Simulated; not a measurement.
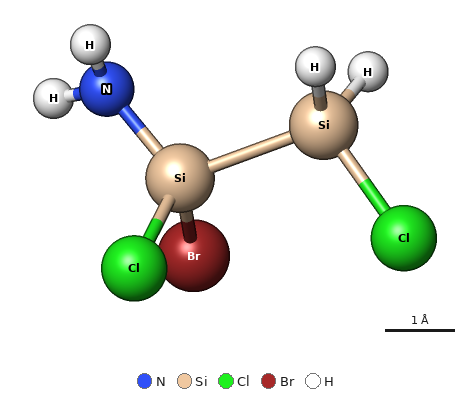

**Figure 1.** The starting structure (ball-and-stick view, seen at a tilt).

**Si$_{2}$NH$_{4}$BrCl$_{2}$: nudged elastic band**

System: Si$_{2}$NH$_{4}$BrCl$_{2}$, SMILES N[Si](Cl)(Br)[SiH2]Cl.
Method: RKS PBE0-D4/def2-SVP.

It belongs to a series of runs on one base structure; here: band between the two ends.

## The input
```yaml
crystal:
  periodic: [false, false, false]
  atoms:
    - { symbol: "N", position_ang: [0.813968, -1.663759, -0.294664] }
    - { symbol: Si, position_ang: [-0.245967, -0.361085, -0.625922] }
    - { symbol: Cl, position_ang: [0.089199, 0.570052, -2.454992] }
    - { symbol: Br, position_ang: [-2.296913, -1.212558, -0.659118] }
    - { symbol: Si, position_ang: [-0.102132, 1.290727, 1.01747] }
    - { symbol: Cl, position_ang: [-1.351172, 2.846491, 0.46485] }
    - { symbol: H, position_ang: [0.610714, -2.584333, -0.671482] }
    - { symbol: H, position_ang: [1.814031, -1.497579, -0.240426] }
    - { symbol: H, position_ang: [-0.543198, 0.754299, 2.335747] }
    - { symbol: H, position_ang: [1.294571, 1.806645, 1.131437] }
basis:
  gaussian: { orbitals: def2-SVP }
hamiltonian:
  xc: pbe0
  dispersion: d4
neb:
  order_check: false
  images: 7
  f_tol: 0.05
  max_iterations: 33
  final_atoms:
    - { symbol: "N", position_ang: [0.94345325, -1.57695213, -0.37525217] }
    - { symbol: Si, position_ang: [-0.16717352, -0.30981876, -0.68029065] }
    - { symbol: Cl, position_ang: [0.42201603, 0.55298509, -2.46018311] }
    - { symbol: Br, position_ang: [-2.29608279, -0.96789666, -0.91077752] }
    - { symbol: Si, position_ang: [-0.12978531, 1.27324994, 1.03667119] }
    - { symbol: Cl, position_ang: [-1.63418919, 2.64764051, 0.67489505] }
    - { symbol: H, position_ang: [0.83090104, -2.15635787, 0.45056971] }
    - { symbol: H, position_ang: [1.30862618, -2.11371129, -1.15624682] }
    - { symbol: H, position_ang: [-0.3750312, 0.61666628, 2.35452915] }
    - { symbol: H, position_ang: [1.18036652, 1.98309489, 1.06898517] }
  initial_path:
    images:
      - { positions_ang: [[0.813968, -1.663759, -0.294664], [-0.245967, -0.361085, -0.625922], [0.089199, 0.570052, -2.454992], [-2.296913, -1.212558, -0.659118], [-0.102132, 1.290727, 1.01747], [-1.351172, 2.846491, 0.46485], [0.610714, -2.584333, -0.671482], [1.814031, -1.497579, -0.240426], [-0.543198, 0.754299, 2.335747], [1.294571, 1.806645, 1.131437]] }
      - { positions_ang: [[0.86874631, -1.6562904, -0.29631858], [-0.21496429, -0.34856349, -0.61432091], [0.16001193, 0.54729774, -2.44405869], [-2.22739332, -1.22688879, -0.69152989], [-0.11687566, 1.29998002, 1.02384193], [-1.38292049, 2.84847667, 0.49612397], [0.57644228, -2.53648951, -0.49910931], [1.70847393, -1.59442287, -0.48907896], [-0.55343355, 0.76787483, 2.35827229], [1.26501386, 1.84792581, 1.15907815]] }
      - { positions_ang: [[0.92352463, -1.64882181, -0.29797317], [-0.18396158, -0.33604197, -0.60271982], [0.23082487, 0.52454348, -2.43312538], [-2.15787364, -1.24121957, -0.72394178], [-0.13161932, 1.30923303, 1.03021385], [-1.41466899, 2.85046234, 0.52739794], [0.54217056, -2.48864603, -0.32673662], [1.60291686, -1.69126674, -0.73773192], [-0.5636691, 0.78145065, 2.38079758], [1.23545671, 1.88920662, 1.1867193]] }
      - { positions_ang: [[0.97830294, -1.64135321, -0.29962775], [-0.15295887, -0.32352046, -0.59111872], [0.3016378, 0.50178922, -2.42219207], [-2.08835397, -1.25555036, -0.75635367], [-0.14636298, 1.31848605, 1.03658578], [-1.44641748, 2.85244801, 0.55867192], [0.50789884, -2.44080254, -0.15436393], [1.4973598, -1.78811061, -0.98638487], [-0.57390464, 0.79502648, 2.40332288], [1.20589957, 1.93048742, 1.21436045]] }
      - { positions_ang: [[1.03308126, -1.63388461, -0.30128233], [-0.12195616, -0.31099895, -0.57951763], [0.37245074, 0.47903496, -2.41125876], [-2.01883429, -1.26988114, -0.78876556], [-0.16110664, 1.32773906, 1.0429577], [-1.47816598, 2.85443367, 0.58994589], [0.47362712, -2.39295906, 0.01800876], [1.39180273, -1.88495448, -1.23503783], [-0.58414019, 0.80860231, 2.42584817], [1.17634242, 1.97176823, 1.2420016]] }
      - { positions_ang: [[1.01067425, -1.61965149, -0.31977479], [-0.1332605, -0.3107039, -0.60471089], [0.38484206, 0.49752249, -2.42348985], [-2.08814641, -1.19438502, -0.81926855], [-0.15327631, 1.31411678, 1.04138607], [-1.51717178, 2.80273538, 0.61118318], [0.5629456, -2.33380876, 0.126149], [1.37100859, -1.94214369, -1.21534008], [-0.53186295, 0.7606183, 2.40801841], [1.17734845, 1.9745999, 1.19874749]] }
      - { positions_ang: [[0.98826725, -1.60541837, -0.33826725], [-0.14456484, -0.31040885, -0.62990414], [0.39723338, 0.51601003, -2.43572094], [-2.15745854, -1.1188889, -0.84977154], [-0.14544598, 1.3004945, 1.03981445], [-1.55617759, 2.75103709, 0.63242047], [0.65226408, -2.27465846, 0.23428923], [1.35021446, -1.99933289, -1.19564232], [-0.4795857, 0.7126343, 2.39018866], [1.17835447, 1.97743156, 1.15549339]] }
      - { positions_ang: [[0.96586025, -1.59118525, -0.35675971], [-0.15586918, -0.3101138, -0.65509739], [0.40962471, 0.53449756, -2.44795202], [-2.22677066, -1.04339278, -0.88027453], [-0.13761564, 1.28687222, 1.03824282], [-1.59518339, 2.6993388, 0.65365776], [0.74158256, -2.21550816, 0.34242947], [1.32942032, -2.05652209, -1.17594457], [-0.42730845, 0.66465029, 2.3723589], [1.17936049, 1.98026322, 1.11223928]] }
      - { positions_ang: [[0.94345325, -1.57695213, -0.37525217], [-0.16717352, -0.30981876, -0.68029065], [0.42201603, 0.55298509, -2.46018311], [-2.29608279, -0.96789666, -0.91077752], [-0.12978531, 1.27324994, 1.03667119], [-1.63418919, 2.64764051, 0.67489505], [0.83090104, -2.15635787, 0.45056971], [1.30862618, -2.11371129, -1.15624682], [-0.3750312, 0.61666628, 2.35452915], [1.18036652, 1.98309489, 1.06898517]] }
```

Run on 2 threads of Arm Neoverse V2, 24 GiB of memory available, shared host.

Command:
```bash
dft run input.yaml --threads 2 --pin off --max-ram 3072MiB --backend cpu --events-out ev --progress --plain --runs-dir out
```

## What the program printed
```
Engine: dft, aarch64-unknown-linux-gnu
Functional definition: PBE0
  parameter a = 0.25
  parameter kappa = 0.804
  parameter beta = 0.06672455060314922
  exchange = (1 - a)*pbe_x(kappa = kappa, mu = beta*pi^2/3) + a*exact_x
  correlation = pbe_c(beta = beta)
1397 factors; integrals over basis functions are off by at most 4.8e-4 eV
mean field evaluation 1: about -112355.0692 eV, gradient 4.9e1 eV
mean field evaluation 2: about -112347.9649 eV, gradient 7.2e1 eV
mean field evaluation 4: about -112359.8621 eV, gradient 2.3e0 eV
mean field evaluation 8: about -112359.8831 eV, gradient 2.0e-1 eV
mean field evaluation 16: about -112359.8832 eV, gradient 3.2e-5 eV
mean field -112359.88324118 eV, -4129.1495488492 hartree, gradient 3.2e-5 eV, S^2 0.000000; 0 other end points of the search recorded, 0 dependent functions left out
the calculation of the forces begins
reference -112359.88326944 eV, -4129.1495498877 hartree; 54, 54 occupied and 84, 84 virtual orbitals, 1397 factors
1398 factors; integrals over basis functions are off by at most 7.1e-4 eV
mean field evaluation 32: about -112359.8884 eV, gradient 9.9e-5 eV
mean field -112359.88836877 eV, -4129.1497372844 hartree, gradient 1.8e-5 eV, S^2 0.000000; 0 other end points of the search recorded, 0 dependent functions left out
[... from here on the field's lines of each further geometry are left out, up to the last ...]
NEB iter   1: max|band force component| = 1.611e1 eV/Å  barrier→ = 1.9178 eV  barrier← = 1.9229 eV  Δτ_max = 0.2000 Å  (243 SCF iters)
NEB iter   2: max|band force component| = 1.047e0 eV/Å  barrier→ = 0.1442 eV  barrier← = 0.1494 eV  Δτ_max = 0.1969 Å  (195 SCF iters)
NEB iter   3: max|band force component| = 6.445e-1 eV/Å  barrier→ = 0.0905 eV  barrier← = 0.0957 eV  Δτ_max = 0.0609 Å  (193 SCF iters)
NEB iter   4: max|band force component| = 4.665e-1 eV/Å  barrier→ = 0.0606 eV  barrier← = 0.0658 eV  CI = image 4  Δτ_max = 0.0667 Å  (177 SCF iters)
NEB iter   5: max|band force component| = 2.920e-1 eV/Å  barrier→ = 0.0346 eV  barrier← = 0.0398 eV  CI = image 4  Δτ_max = 0.0534 Å  (180 SCF iters)
NEB iter   6: max|band force component| = 1.499e-1 eV/Å  barrier→ = 0.0266 eV  barrier← = 0.0318 eV  CI = image 4  Δτ_max = 0.0396 Å  (176 SCF iters)
NEB iter   7: max|band force component| = 7.661e-2 eV/Å  barrier→ = 0.0251 eV  barrier← = 0.0303 eV  CI = image 4  Δτ_max = 0.0346 Å  (179 SCF iters)
the calculation of the forces begins
reference -112359.88413242 eV, -4129.1495816017 hartree; 54, 54 occupied and 84, 84 virtual orbitals, 1397 factors
1397 factors; integrals over basis functions are off by at most 6.0e-4 eV
mean field evaluation 544: about -112359.8497 eV, gradient 6.8e-1 eV
mean field -112359.85823069 eV, -4129.1486297305 hartree, gradient 6.0e-5 eV, S^2 0.000000; 1 other end points of the search recorded, 0 dependent functions left out
the calculation of the forces begins
reference -112359.85825884 eV, -4129.1486307649 hartree; 54, 54 occupied and 84, 84 virtual orbitals, 1397 factors
NEB iter   8: max|band force component| = 4.943e-2 eV/Å  barrier→ = 0.0245 eV  barrier← = 0.0297 eV  CI = image 4  Δτ_max = 0.0000 Å  (368 SCF iters)
```

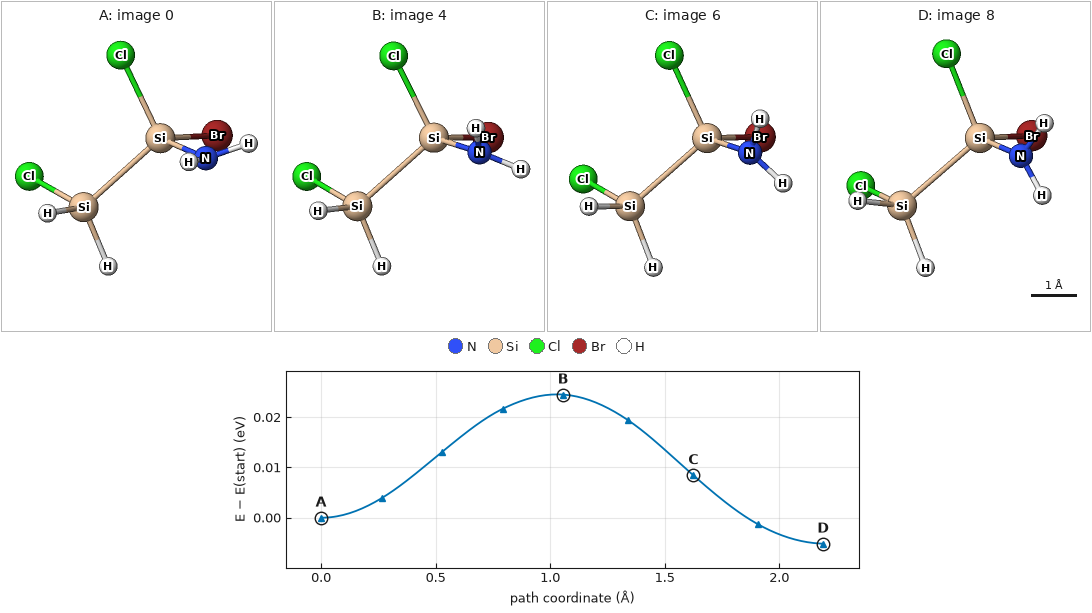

**Figure 2.** Images of the last band (counted from 0; ball-and-stick, seen at a tilt) above the energy along the path; the line is a cubic interpolation that uses the forces. The highest image is number 4, 0.025 eV above the start and 0.030 eV above the end (the climbing image); the end lies 0.005 eV below the start. The path is 2.19 Å long. The band converged in 8 iterations.

```
Total energy: -112360.21293233 eV, -4129.1616647754 hartree
Atom 0 at     0.890408    -1.650590    -0.384522 Å, force     0.024992     0.000828    -0.015716 eV/Å
Atom 1 at    -0.187130    -0.342230    -0.613584 Å, force    -0.005518     0.025702     0.016847 eV/Å
Atom 2 at     0.299025     0.597688    -2.394839 Å, force     0.003603    -0.012536     0.003503 eV/Å
Atom 3 at    -2.275598    -1.125414    -0.656133 Å, force    -0.006050    -0.009199    -0.011513 eV/Å
Atom 4 at    -0.139912     1.304621     1.041380 Å, force    -0.004362    -0.001935    -0.004517 eV/Å
Atom 5 at    -1.458805     2.803052     0.482841 Å, force     0.001021    -0.001988     0.008933 eV/Å
Atom 6 at     0.561252    -2.552585    -0.062171 Å, force    -0.018363    -0.006390     0.010149 eV/Å
Atom 7 at     1.737316    -1.719879    -0.937289 Å, force    -0.003454     0.003099     0.002280 eV/Å
Atom 8 at    -0.570759     0.746144     2.356316 Å, force     0.009020    -0.001992    -0.008084 eV/Å
Atom 9 at     1.227305     1.888093     1.170901 Å, force    -0.000890     0.004411    -0.001882 eV/Å
Dipole moment:     0.486430    -0.521415     0.182607 e Å
this run last wrote the band of iteration 8 to [file]
```

## The last band as extended XYZ (Å, eV, eV/Å)
```
10
Properties=species:S:1:pos:R:3:forces:R:3 image=0 energy=-112360.23741
N     0.8140   -1.6638   -0.2947    0.0042  -0.0026   0.0005
Si   -0.2460   -0.3611   -0.6259    0.0061   0.0039  -0.0060
Cl    0.0892    0.5701   -2.4550   -0.0028  -0.0010   0.0045
Br   -2.2969   -1.2126   -0.6591    0.0010  -0.0005   0.0003
Si   -0.1021    1.2907    1.0175    0.0041   0.0016  -0.0038
Cl   -1.3512    2.8465    0.4648    0.0020  -0.0011   0.0000
H     0.6107   -2.5843   -0.6715   -0.0026   0.0007   0.0008
H     1.8140   -1.4976   -0.2404   -0.0040   0.0019  -0.0001
H    -0.5432    0.7543    2.3357   -0.0029  -0.0006   0.0057
H     1.2946    1.8066    1.1314   -0.0052  -0.0024  -0.0021
10
Properties=species:S:1:pos:R:3:forces:R:3 image=1 energy=-112360.23353
N     0.8313   -1.6669   -0.3057   -0.0070   0.0153   0.0039
Si   -0.2163   -0.3498   -0.6223   -0.0044  -0.0038  -0.0011
Cl    0.1559    0.5847   -2.4414   -0.0045  -0.0012  -0.0003
Br   -2.2727   -1.1912   -0.6537   -0.0040  -0.0023   0.0009
Si   -0.1096    1.3025    1.0229    0.0013  -0.0024  -0.0007
Cl   -1.4021    2.8254    0.4757    0.0035   0.0013  -0.0002
H     0.5318   -2.6069   -0.5429    0.0056  -0.0053  -0.0191
H     1.8345   -1.5545   -0.4103    0.0053  -0.0020   0.0194
H    -0.5403    0.7475    2.3377    0.0028   0.0013  -0.0005
H     1.2706    1.8581    1.1428    0.0014  -0.0008  -0.0024
10
Properties=species:S:1:pos:R:3:forces:R:3 image=2 energy=-112360.22430
N     0.8491   -1.6651   -0.3271    0.0145   0.0434   0.0024
Si   -0.1971   -0.3418   -0.6201   -0.0115  -0.0065   0.0017
Cl    0.2147    0.5933   -2.4285   -0.0022  -0.0035   0.0026
Br   -2.2614   -1.1690   -0.6491   -0.0124  -0.0028   0.0035
Si   -0.1162    1.3097    1.0273   -0.0103  -0.0067  -0.0027
Cl   -1.4405    2.8085    0.4860    0.0070   0.0045   0.0040
H     0.4915   -2.6115   -0.3864   -0.0113  -0.0250  -0.0296
H     1.8273   -1.6090   -0.5892    0.0174  -0.0090   0.0273
H    -0.5367    0.7417    2.3406    0.0068   0.0040  -0.0043
H     1.2524    1.8920    1.1495    0.0020   0.0017  -0.0047
10
Properties=species:S:1:pos:R:3:forces:R:3 image=3 energy=-112360.21573
N     0.8669   -1.6608   -0.3574    0.0133   0.0483  -0.0035
Si   -0.1886   -0.3389   -0.6174   -0.0032  -0.0142   0.0058
Cl    0.2627    0.5993   -2.4122    0.0041  -0.0101   0.0116
Br   -2.2623   -1.1497   -0.6518   -0.0171   0.0013   0.0049
Si   -0.1250    1.3110    1.0332   -0.0242  -0.0022  -0.0035
Cl   -1.4599    2.8000    0.4887    0.0040   0.0072   0.0058
H     0.5016   -2.5947   -0.2179   -0.0421  -0.0335  -0.0087
H     1.7933   -1.6669   -0.7672    0.0501   0.0056   0.0030
H    -0.5439    0.7449    2.3485    0.0119  -0.0011  -0.0088
H     1.2385    1.9047    1.1563    0.0032  -0.0012  -0.0065
10
Properties=species:S:1:pos:R:3:forces:R:3 image=4 energy=-112360.21290
N     0.8904   -1.6506   -0.3845    0.0250   0.0008  -0.0157
Si   -0.1871   -0.3422   -0.6136   -0.0055   0.0257   0.0168
Cl    0.2990    0.5977   -2.3948    0.0036  -0.0125   0.0035
Br   -2.2756   -1.1254   -0.6561   -0.0060  -0.0092  -0.0115
Si   -0.1399    1.3046    1.0414   -0.0044  -0.0019  -0.0045
Cl   -1.4588    2.8031    0.4828    0.0010  -0.0020   0.0089
H     0.5613   -2.5526   -0.0622   -0.0184  -0.0064   0.0101
H     1.7373   -1.7199   -0.9373   -0.0035   0.0031   0.0023
H    -0.5708    0.7461    2.3563    0.0090  -0.0020  -0.0081
H     1.2273    1.8881    1.1709   -0.0009   0.0044  -0.0019
10
Properties=species:S:1:pos:R:3:forces:R:3 image=5 energy=-112360.21803
N     0.9111   -1.6342   -0.3858    0.0456   0.0465  -0.0377
Si   -0.1827   -0.3383   -0.6162    0.0125  -0.0046   0.0129
Cl    0.3416    0.5859   -2.3919    0.0053  -0.0171   0.0117
Br   -2.2823   -1.0964   -0.7041   -0.0276   0.0088  -0.0135
Si   -0.1440    1.3002    1.0472   -0.0178  -0.0036   0.0020
Cl   -1.4879    2.7798    0.4997    0.0014   0.0018   0.0087
H     0.6310   -2.4783    0.0982   -0.0192  -0.0274   0.0410
H     1.6354   -1.8073   -1.0739   -0.0089  -0.0021  -0.0101
H    -0.5561    0.7381    2.3669    0.0109  -0.0064  -0.0106
H     1.2172    1.8994    1.1629   -0.0021   0.0041  -0.0045
10
Properties=species:S:1:pos:R:3:forces:R:3 image=6 energy=-112360.22897
N     0.9362   -1.6118   -0.3821    0.0235   0.0094  -0.0184
Si   -0.1773   -0.3338   -0.6258    0.0055   0.0022   0.0078
Cl    0.3732    0.5733   -2.3992    0.0017  -0.0114   0.0027
Br   -2.2914   -1.0546   -0.7653   -0.0103   0.0077  -0.0164
Si   -0.1450    1.2917    1.0502   -0.0057  -0.0042  -0.0032
Cl   -1.5272    2.7448    0.5309   -0.0009   0.0003   0.0099
H     0.7126   -2.3829    0.2371    0.0002   0.0051   0.0350
H     1.5172   -1.9096   -1.1587   -0.0158  -0.0055  -0.0131
H    -0.5209    0.7148    2.3739    0.0049  -0.0071  -0.0037
H     1.2058    1.9168    1.1420   -0.0030   0.0036  -0.0007
10
Properties=species:S:1:pos:R:3:forces:R:3 image=7 energy=-112360.23876
N     0.9465   -1.5917   -0.3802    0.0140  -0.0030  -0.0065
Si   -0.1727   -0.3238   -0.6492    0.0016   0.0038   0.0031
Cl    0.3973    0.5623   -2.4249   -0.0018  -0.0049  -0.0005
Br   -2.2961   -1.0107   -0.8367   -0.0038   0.0037  -0.0113
Si   -0.1399    1.2817    1.0462    0.0002  -0.0023  -0.0021
Cl   -1.5770    2.7013    0.5916   -0.0010  -0.0010   0.0060
H     0.7842   -2.2703    0.3565    0.0015   0.0118   0.0186
H     1.4058   -2.0154   -1.1803   -0.0115  -0.0048  -0.0058
H    -0.4594    0.6718    2.3702    0.0023  -0.0057  -0.0027
H     1.1944    1.9437    1.1096   -0.0015   0.0024   0.0011
10
Properties=species:S:1:pos:R:3:forces:R:3 image=8 energy=-112360.24259
N     0.9435   -1.5770   -0.3753    0.0008   0.0015   0.0037
Si   -0.1672   -0.3098   -0.6803   -0.0024  -0.0001  -0.0017
Cl    0.4220    0.5530   -2.4602   -0.0005  -0.0008   0.0016
Br   -2.2961   -0.9679   -0.9108    0.0012   0.0018  -0.0004
Si   -0.1298    1.2732    1.0367   -0.0018  -0.0019  -0.0043
Cl   -1.6342    2.6476    0.6749    0.0008  -0.0016   0.0007
H     0.8309   -2.1564    0.4506    0.0003   0.0017  -0.0024
H     1.3086   -2.1137   -1.1562   -0.0004  -0.0005   0.0008
H    -0.3750    0.6167    2.3545    0.0003  -0.0004   0.0018
H     1.1804    1.9831    1.0690    0.0017   0.0004   0.0002
```

## Results in brief

```json
{"quantity": "outcome", "value": "converged"}
{"quantity": "highest image above the start", "value": "0.025 eV"}
{"quantity": "highest image above the end", "value": "0.030 eV"}
{"quantity": "wall time", "value": "5.5 min (CPU time 11 min)"}
{"quantity": "peak memory", "value": "0.44 GiB"}
```

## Notes

Whether the highest image is a saddle point, and of what order, was not checked.
